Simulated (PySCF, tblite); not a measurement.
# C7H9AsOSi: geometry, infrared bands and NMR shifts

Aim: predict the infrared bands and NMR shifts of C7H9AsOSi (`[AsH2][SiH2]CC#Cc1ccco1`).

Programs: tblite 0.8.0 and PySCF 2.14.0, with density-fitted response routines of our own. Each step states its level of theory. These are calculated values for one molecule in the gas phase, unless marked as measured. Atoms are numbered from 0 throughout.

## (1) Starting geometry

19 atoms, charge 0, multiplicity 1; geometry from: force field or distance geometry start.

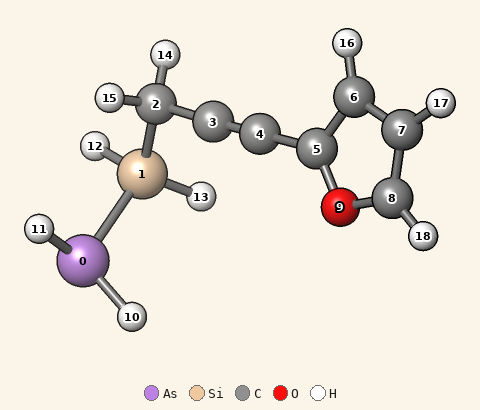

As it starts; arsenic purple, silicon light orange, carbon grey, oxygen red, hydrogen white, atoms numbered.

## (2) Optimising the geometry with GFN2-xTB

Job settings and geometry (Å):

```
{"job": {"kind": "relax", "xc": "GFN2-xTB", "basis": "xTB"}, "charge": 0, "multiplicity": 1}
As     3.706400     1.587900    -0.593800
Si     3.030700    -0.577400    -1.054600
C      2.034700    -1.268100     0.325500
C      0.658900    -0.744000     0.203700
C     -0.470700    -0.351100     0.134000
C     -1.843800     0.121900     0.040800
C     -2.886300    -0.617700     0.582400
C     -4.006300     0.140000     0.320100
C     -3.604500     1.268200    -0.358400
O     -2.296800     1.220900    -0.497300
H      2.766500     2.607500    -1.286900
H      3.794200     1.717600     0.946400
H      4.290600    -1.378600    -1.042400
H      2.477000    -0.742800    -2.392000
H      2.023900    -2.380100     0.350100
H      2.460000    -0.905300     1.306800
H     -2.841700    -1.562500     1.102400
H     -5.019100    -0.170600     0.609900
H     -4.283400     2.043500    -0.689100
```

Run with:

```sh
$ OMP_NUM_THREADS=1 python probes_run.py task.json out
```

One launch serves the whole session: the jobs run in the order shown.

What it wrote:

```text
step      E/eV     max force
  0    -751.49628    3.387
  1    -751.78426    4.698
  2    -751.93775    3.605
  3    -752.13662    1.368
  4    -752.37571    1.765
  5    -752.50701    1.714
  6    -752.57242    0.733
  7    -752.61325    0.627
  8    -752.63281    0.732
  9    -752.64316    0.360
 10    -752.65161    0.277
 11    -752.66031    0.503
 12    -752.66860    0.485
 13    -752.67470    0.245
 14    -752.67877    0.246
 15    -752.68299    0.299
 16    -752.68807    0.319
 17    -752.69200    0.191
 18    -752.69427    0.089
 19    -752.69563    0.087
 20    -752.69669    0.100
 21    -752.69766    0.082
 22    -752.69853    0.077
 23    -752.69941    0.089
 24    -752.70042    0.110
 25    -752.70146    0.108
 26    -752.70228    0.085
 27    -752.70286    0.062
 28    -752.70344    0.082
 29    -752.70414    0.085
 30    -752.70484    0.072
 31    -752.70533    0.039
 32    -752.70561    0.036
 33    -752.70588    0.049
 34    -752.70630    0.081
 35    -752.70695    0.098
 36    -752.70777    0.082
 37    -752.70862    0.088
 38    -752.70942    0.078
 39    -752.71020    0.070
 40    -752.71094    0.066
 41    -752.71155    0.054
 42    -752.71204    0.057
 43    -752.71259    0.065
 44    -752.71338    0.074
 45    -752.71444    0.095
 46    -752.71554    0.085
 47    -752.71645    0.063
 48    -752.71719    0.071
 49    -752.71796    0.089
 50    -752.71892    0.101
 51    -752.72003    0.086
 52    -752.72116    0.086
 53    -752.72230    0.079
 54    -752.72352    0.121
 55    -752.72488    0.149
 56    -752.72639    0.129
 57    -752.72809    0.099
 58    -752.73022    0.128
 59    -752.73265    0.138
 60    -752.73375    0.231
 61    -752.73657    0.135
 62    -752.73793    0.081
 63    -752.73912    0.081
 64    -752.74070    0.118
 65    -752.74286    0.109
 66    -752.74523    0.087
 67    -752.74591    0.161
 68    -752.74802    0.136
 69    -752.74899    0.088
 70    -752.75101    0.078
 71    -752.75200    0.089
 72    -752.75359    0.116
 73    -752.75428    0.047
 74    -752.75479    0.044
 75    -752.75522    0.068
 76    -752.75565    0.072
 77    -752.75602    0.043
 78    -752.75631    0.034
 79    -752.75654    0.039
 80    -752.75671    0.029
 81    -752.75686    0.030
 82    -752.75705    0.032
 83    -752.75730    0.046
 84    -752.75763    0.053
 85    -752.75802    0.053
 86    -752.75845    0.053
 87    -752.75894    0.075
 88    -752.75932    0.080
 89    -752.75987    0.065
 90    -752.76025    0.051
 91    -752.76065    0.042
 92    -752.76082    0.035
 93    -752.76121    0.051
 94    -752.76159    0.058
 95    -752.76215    0.070
 96    -752.76271    0.078
 97    -752.76334    0.054
 98    -752.76395    0.059
 99    -752.76451    0.060
100    -752.76491    0.057
101    -752.76520    0.055
102    -752.76544    0.050
103    -752.76575    0.050
104    -752.76600    0.046
105    -752.76634    0.091
106    -752.76660    0.046
107    -752.76680    0.029
108    -752.76695    0.029
109    -752.76703    0.018
110    -752.76710    0.018
111    -752.76715    0.017
112    -752.76719    0.018
113    -752.76724    0.017
114    -752.76729    0.014
115    -752.76733    0.014
116    -752.76738    0.015
117    -752.76743    0.016
118    -752.76748    0.017
119    -752.76753    0.018
120    -752.76756    0.018
121    -752.76762    0.017
122    -752.76771    0.026
123    -752.76784    0.029
124    -752.76797    0.023
125    -752.76804    0.021
126    -752.76809    0.017
127    -752.76814    0.019
128    -752.76821    0.021
129    -752.76829    0.026
130    -752.76835    0.031
131    -752.76839    0.021
132    -752.76842    0.012
133    -752.76845    0.014
134    -752.76847    0.014
135    -752.76849    0.010
136    -752.76850    0.010
```

Step by step: (not every step is listed)

| step | energy from step 0 (eV) | largest force (eV/Å) |
| --- | --- | --- |
| 0 | 0.0000 | 3.3868 |
| 1 | -0.2880 | 4.6985 |
| 2 | -0.4415 | 3.6052 |
| 3 | -0.6403 | 1.3675 |
| 4 | -0.8794 | 1.7652 |
| 5 | -1.0107 | 1.7143 |
| 6 | -1.0761 | 0.7328 |
| 7 | -1.1170 | 0.6266 |
| 8 | -1.1365 | 0.7321 |
| 20 | -1.2004 | 0.1000 |
| 32 | -1.2093 | 0.0356 |
| 44 | -1.2171 | 0.0743 |
| 56 | -1.2301 | 0.1285 |
| 68 | -1.2517 | 0.1361 |
| 80 | -1.2604 | 0.0287 |
| 92 | -1.2645 | 0.0351 |
| 104 | -1.2697 | 0.0459 |
| 116 | -1.2711 | 0.0151 |
| 128 | -1.2719 | 0.0209 |
| 131 | -1.2721 | 0.0212 |
| 132 | -1.2721 | 0.0117 |
| 133 | -1.2722 | 0.0144 |
| 134 | -1.2722 | 0.0140 |
| 135 | -1.2722 | 0.0105 |
| 136 | -1.2722 | 0.0097 |

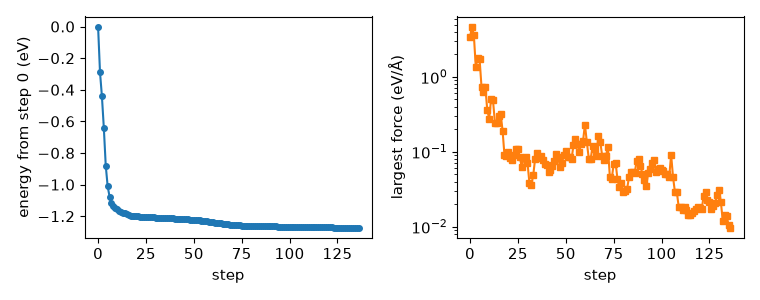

Energy and force, step by step.

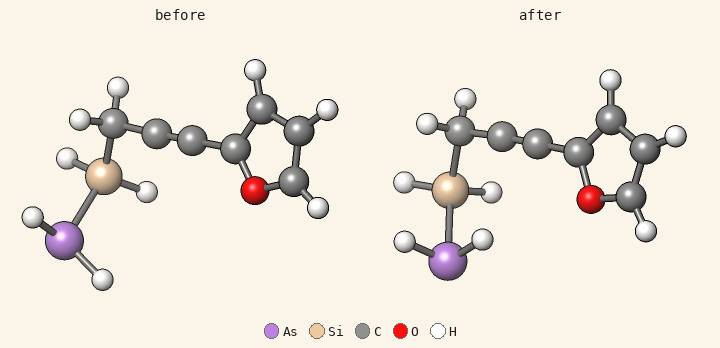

Before and after, at one scale.

Distances of close pairs at the start and the end, largest changes first:

| bond | before (Å) | after (Å) | change (Å) |
| --- | --- | --- | --- |
| Si1–C2 | 1.837 | 1.929 | +0.092 |
| As0–H10 | 1.550 | 1.494 | -0.056 |
| C4–C5 | 1.455 | 1.404 | -0.052 |
| C5–O9 | 1.305 | 1.356 | +0.051 |
| As0–H11 | 1.548 | 1.505 | -0.043 |
| C2–C3 | 1.477 | 1.434 | -0.043 |
| C2–H15 | 1.129 | 1.093 | -0.036 |
| C6–C7 | 1.377 | 1.413 | +0.035 |

The end geometry stands in the next job.

## (3) Harmonic vibrations with GFN2-xTB

Job settings and geometry (Å):

```
{"job": {"kind": "ir", "xc": "GFN2-xTB", "basis": "xTB"}, "charge": 0, "multiplicity": 1}
As     2.849878     1.841690    -1.024631
Si     3.113064    -0.473335    -1.065850
C      2.122974    -1.353434     0.336324
C      0.754011    -0.926856     0.305222
C     -0.378732    -0.519739     0.235136
C     -1.696025    -0.039983     0.164050
C     -2.878329    -0.599698     0.578817
C     -3.887222     0.333475     0.251589
C     -3.252565     1.386236    -0.333360
O     -1.929142     1.174363    -0.393106
H      1.461211     1.739347    -0.481901
H      3.382043     1.930207     0.380199
H      4.515333    -0.889332    -0.883822
H      2.643055    -1.044825    -2.338952
H      2.170803    -2.437073     0.220698
H      2.556077    -1.104390     1.308567
H     -3.000313    -1.551810     1.053455
H     -4.938540     0.232994     0.429197
H     -3.617383     2.311412    -0.733931
```

What it wrote:

```text
mode    cm-1     km/mol
  1      11.4      0.03
  2      19.9      0.05
  3      44.5      0.39
  4      58.7      1.16
  5      87.2      1.51
  6     114.7      0.31
  7     148.8      1.94
  8     253.2      0.41
  9     338.2      8.35
 10     358.0      1.94
 11     373.6      2.21
 12     385.5     26.71
 13     447.1      0.42
 14     483.8      6.88
 15     572.3     37.83
 16     582.7      1.55
 17     611.4    136.45
 18     635.6      7.55
 19     671.5      1.72
 20     681.0      3.56
 21     721.1     81.60
 22     759.7    179.32
 23     761.1     12.21
 24     786.5    335.87
 25     813.0      8.00
 26     843.5      1.34
 27     858.5      0.97
 28     901.5     28.67
 29    1003.0    150.92
 30    1027.3     19.94
 31    1054.6     22.94
 32    1097.9      4.23
 33    1111.0     27.79
 34    1139.1      4.06
 35    1177.5     23.19
 36    1214.6      3.28
 37    1279.9     64.01
 38    1369.2     14.13
 39    1428.3      2.01
 40    1478.2     16.87
 41    1570.4      0.35
 42    1891.2    618.09
 43    1968.8    461.96
 44    2160.6    451.74
 45    2175.6    309.94
 46    2349.7     83.73
 47    2940.5     42.11
 48    2970.3     28.39
 49    3165.6      5.17
 50    3179.8     28.21
 51    3189.4     23.69
```

Hardware: 1 thread of Intel Xeon at 2.70GHz, shared host.

The strongest bands and the atoms that carry them (share of the mass-weighted mode):

| cm⁻¹ | km/mol | atoms |
| --- | --- | --- |
| 611 | 136.4 | H12 42 %, H10 24 %, H11 12 % |
| 760 | 179.3 | H13 23 %, H14 21 %, C2 19 %, H15 15 % |
| 786 | 335.9 | H12 45 %, H13 42 % |
| 1003 | 150.9 | H10 49 %, H11 49 % |
| 1891 | 618.1 | H11 99 % |
| 1969 | 462.0 | H10 99 % |
| 2161 | 451.7 | H12 94 % |
| 2176 | 309.9 | H13 95 % |

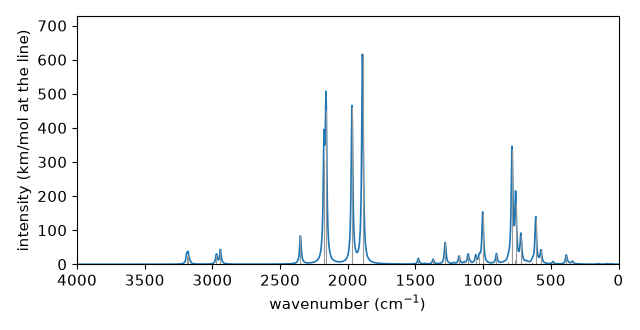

The infrared spectrum from these modes, unscaled. Lines are broadened to a width of 14 cm⁻¹ (Lorentzian).

## (4) Nuclear shieldings: PBE0/pcSseg-1

Settings changed since step 3:

```diff
@@ -1,2 +1,2 @@
-{"job": {"kind": "ir", "xc": "GFN2-xTB", "basis": "xTB"}, "charge": 0, "multiplicity": 1}
+{"job": {"kind": "nmr", "xc": "PBE0", "basis": "pcSseg-1"}, "charge": 0, "multiplicity": 1}
 As     2.849878     1.841690    -1.024631
```

Level: GIAO PBE0/pcSseg-1 NMR shielding, non-relativistic, gas phase.

What it wrote:

```text
coarse grid: 77432 points
cycle   1  E = -2871.5169992202  dE =  8.670e-01  |g| = 8.282e-01  |ddm| = 4.614e+00
cycle   2  E = -2871.5133006742  dE =  3.699e-03  |g| = 7.143e-01  |ddm| = 1.072e+00
cycle   3  E = -2871.5831520028  dE = -6.985e-02  |g| = 1.739e-01  |ddm| = 6.037e-01
cycle   4  E = -2871.5879293557  dE = -4.777e-03  |g| = 5.830e-02  |ddm| = 1.315e-01
cycle   5  E = -2871.5884555743  dE = -5.262e-04  |g| = 1.621e-02  |ddm| = 5.152e-02
cycle   6  E = -2871.5885171141  dE = -6.154e-05  |g| = 4.580e-03  |ddm| = 1.896e-02
cycle   7  E = -2871.5885222801  dE = -5.166e-06  |g| = 1.058e-03  |ddm| = 5.814e-03
final grid: 163016 points
cycle   8  E = -2871.5885441905  dE =  2.744e-07  |g| = 1.561e-03  |ddm| = 4.432e-03
cycle   9  E = -2871.5885429495  dE =  1.241e-06  |g| = 2.752e-03  |ddm| = 3.992e-03
cycle  10  E = -2871.5885447635  dE = -1.814e-06  |g| = 4.481e-04  |ddm| = 2.483e-03
cycle  11  E = -2871.5885448116  dE = -4.802e-08  |g| = 6.093e-05  |ddm| = 4.449e-04
cycle  12  E = -2871.5885448125  dE = -9.391e-10  |g| = 2.024e-05  |ddm| = 7.501e-05
converged SCF energy = -2871.5885448125

GIAO shielding tensors (ppm)
atom      isotropic    diamagn.    paramagn.     s11        s22        s33       span
  0 As    2022.964    2879.743    -856.779   1907.716   2005.620   2155.555    247.839
  1 Si     391.784     878.668    -486.885    332.951    410.745    431.656     98.705
  2 C      179.143     256.940     -77.797    169.410    179.458    188.562     19.152
  3 C       84.561     266.788    -182.227     -0.542     38.763    215.461    216.003
  4 C      107.677     245.164    -137.487     21.150     27.936    273.945    252.795
  5 C       43.518     258.582    -215.063    -26.016     52.883    103.688    129.703
  6 C       63.553     254.587    -191.034    -25.532     59.365    156.827    182.360
  7 C       69.115     262.604    -193.489    -15.854     62.349    160.849    176.702
  8 C       39.248     247.713    -208.465    -35.163     44.307    108.599    143.762
  9 O       21.299     397.761    -376.462   -119.876    -54.649    238.423    358.298
 10 H       28.824      31.768      -2.944     19.769     23.896     42.805     23.036
 11 H       30.064      29.733       0.331     23.359     24.149     42.684     19.325
 12 H       27.111      26.973       0.138     22.878     25.065     33.391     10.513
 13 H       27.294      27.824      -0.530     23.087     25.537     33.257     10.170
 14 H       29.337      29.451      -0.114     23.375     27.434     37.202     13.827
 15 H       29.661      30.617      -0.956     25.259     27.391     36.332     11.073
 16 H       24.839      34.090      -9.251     22.350     24.177     27.990      5.641
 17 H       25.069      30.576      -5.507     23.085     25.497     26.625      3.540
 18 H       24.282      29.006      -4.725     21.072     25.032     26.741      5.669
```

Wall time 1.9 min (1 thread of Intel Xeon at 2.70GHz, shared host); peak memory 1.1 GiB.

Shifts follow as δ = σ(reference) − σ, with reference shieldings (ppm) from runs at the same level and on the same kind of geometry: 1H TMS 31.72, 13C TMS 186.9, 29Si TMS 349.2, 17O H2O 336.1, 75As AsH3 1989. The references are single molecules in the gas phase, so shifts against H2O, NH3, PH3, H3PO4 or CFCl3 are not on the usual liquid scales and can be off by tens of ppm. Shifts against hydride references such as AlH4− lie on their own scale. Atoms listed in one row are averaged.

| atoms | environment | σ (ppm) | δ (ppm) |
| --- | --- | --- | --- |
| C8 | aromatic CH next to the ring oxygen | 39.2 | 147.7 |
| C5 | substituted aromatic carbon next to the ring oxygen | 43.5 | 143.4 |
| C6 | aromatic CH | 63.6 | 123.4 |
| C7 | aromatic CH | 69.1 | 117.8 |
| C3 | alkyne carbon | 84.6 | 102.4 |
| C4 | alkyne carbon | 107.7 | 79.2 |
| C2 | propargylic sp3 CH2 bonded to Si | 179.1 | 7.8 |
| H18 | hydrogen on an aromatic CH next to the ring oxygen | 24.28 | 7.44 |
| H16 | hydrogen on an aromatic CH | 24.84 | 6.88 |
| H17 | hydrogen on an aromatic CH | 25.07 | 6.65 |
| H12, H13 | hydrogen on a silicon bonded to C, As | 27.20 | 4.51 |
| H10, H11 | hydrogen on an arsenic bonded to Si | 29.44 | 2.27 |
| H14, H15 | hydrogen on a propargylic sp3 CH2 bonded to Si | 29.50 | 2.22 |
| As0 | arsenic bonded to Si, 2 H | 2023 | -34 |
| Si1 | silicon bonded to C, As, 2 H | 391.8 | -42.6 |
| O9 | aromatic ring oxygen | 21.3 | 314.8 |

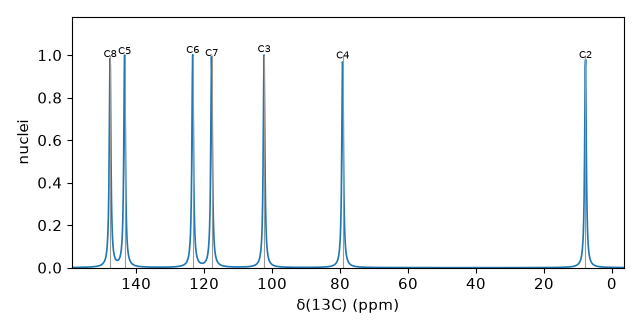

13C lines at the computed shifts, without couplings. Lines are broadened to a width of 0.56 ppm (Lorentzian).

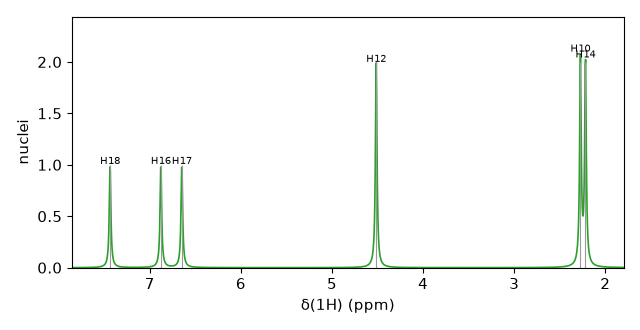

1H lines at the computed shifts, without couplings. Lines are broadened to a width of 0.02 ppm (Lorentzian).

Charges from the same density, by scheme (e):

| atoms | Mulliken | IAO | Hirshfeld | ESP fit |
| --- | --- | --- | --- | --- |
| As0 | -0.36 | -0.04 | 0.04 | -0.26 |
| Si1 | 0.60 | 0.56 | 0.28 | 0.53 |
| C2 | -0.48 | -0.54 | -0.14 | -0.52 |
| C3 | -0.11 | -0.03 | -0.04 | 0.25 |
| C4 | 0.17 | -0.10 | -0.08 | -0.59 |
| C5 | 0.03 | 0.14 | 0.05 | 0.59 |
| C6 | -0.15 | -0.20 | -0.08 | -0.39 |
| C7 | -0.15 | -0.22 | -0.09 | -0.19 |
| C8 | 0.16 | 0.01 | 0.01 | -0.19 |
| O9 | -0.37 | -0.23 | -0.06 | -0.13 |

IAO charges:

As0 -0.04; Si1 0.56; C2 -0.54; C3 -0.03; C4 -0.10; C5 0.14; C6 -0.20; C7 -0.22; C8 0.01; O9 -0.23; H10 0.00; H11 -0.02; H12 -0.11; H13 -0.11; H14 0.18; H15 0.17; H16 0.17; H17 0.17; H18 0.17

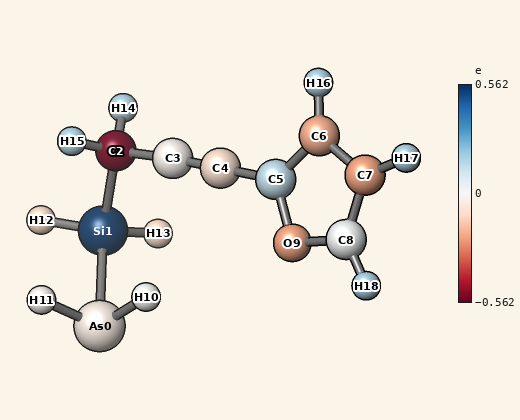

IAO charges, as colours on the atoms.

Mayer bond orders: As0–Si1 0.96, Si1–C2 0.85, C2–C3 1.17, C3–C4 2.22, C4–C5 1.08, C5–C6 1.51, C6–C7 1.29, C7–C8 1.59, C8–O9 1.10, O9–C5 1.01.

Ring of atoms C5, C6, C7, C8, O9: NICS(0) -12.2, NICS(1) -10.3, NICS(1)zz -25.5 ppm (means of both faces).

Orbitals, density, ELF and potential are computed afterwards from the orbital file.

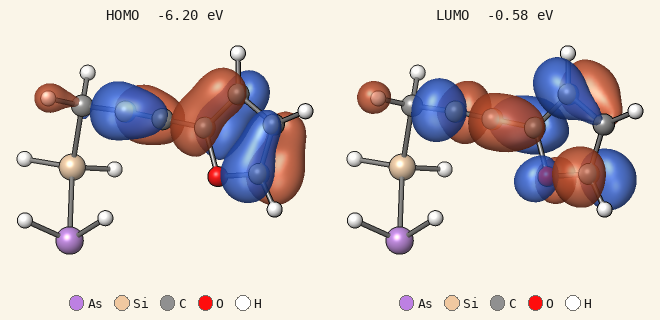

PBE0/pcSseg-1 orbitals near the gap, drawn at the value that encloses 70 % of each; the two colours are the two signs.

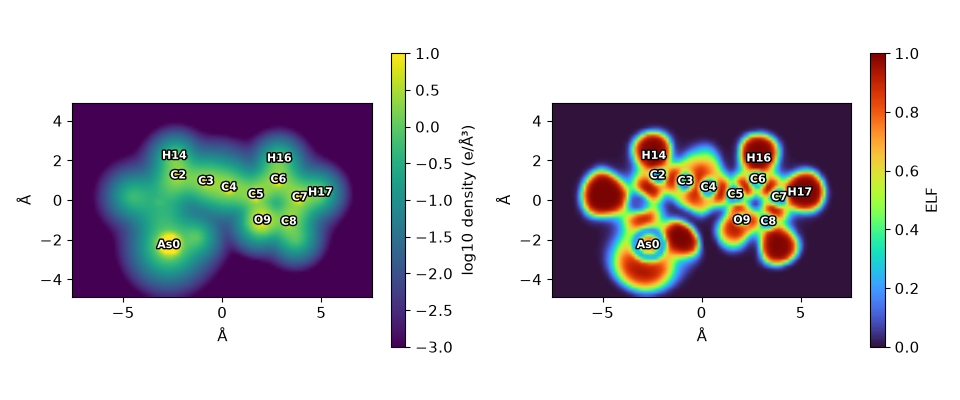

Density (left) and ELF (right) in a plane through or near 12 of the atoms.

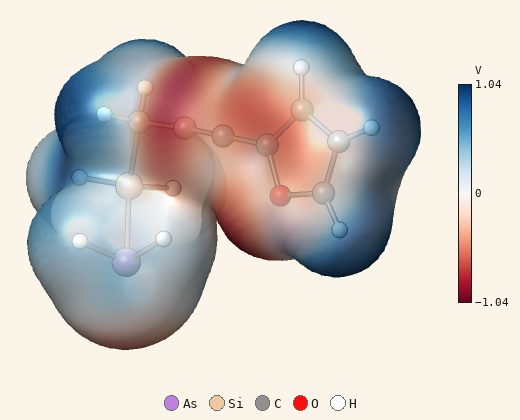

Electrostatic potential on the surface of density 0.002 e/bohr³; red is low, blue high. It runs from -0.82 V near O9 to 1.04 V near H18.

## (5) Outcome

| quantity | value |
| --- | --- |
| strongest single infrared mode (GFN2-xTB) | 1891 cm⁻¹, 618 km/mol |
| zero-point energy (GFN2-xTB) | 79.0 kcal/mol |
| 13C shifts against TMS (PBE0/pcSseg-1) | 147.7, 143.4, 123.4, 117.8, 102.4, 79.2, 7.8 ppm |
| 1H shifts against TMS (PBE0/pcSseg-1, means over atoms taken as alike) | 7.44, 6.88, 6.65, 4.51, 2.27, 2.22 ppm |
| 75As shifts against AsH3 (PBE0/pcSseg-1) | -34 ppm |
| 29Si shifts against TMS (PBE0/pcSseg-1) | -42.6 ppm |
| 17O shifts against H2O (PBE0/pcSseg-1) | 314.8 ppm |
| surface potential, least and greatest | -0.82 V and 1.04 V |

**Reading.** Over 136 steps the energy fell by 1.272 eV; of the close pairs, Si1–C2 changed most, 1.837 to 1.929 Å. No mode is imaginary among the 51: a minimum at this level. The strongest single mode, at 1891 cm⁻¹, moves mainly H11. GFN2-xTB is a fitted tight-binding method: band positions and strengths are rough. Its intensities can rank the bands wrongly. At PBE0/pcSseg-1: Shielding is most anisotropic at O9 (span 358 ppm, paramagnetic term -376 ppm). NICS(1)zz of -26 ppm above the planar ring from C5 marks a diatropic (aromatic) ring current. At PBE0/pcSseg-1, counted by nearest atom on the grid, the HOMO lies on C3, C5, C8 about 19 % each; C6 12 %, the LUMO on C3, C5, C8 about 16 % each; C6 13 %. Spin-orbit coupling is left out, which matters for shieldings and couplings at and beside the heavy atoms.
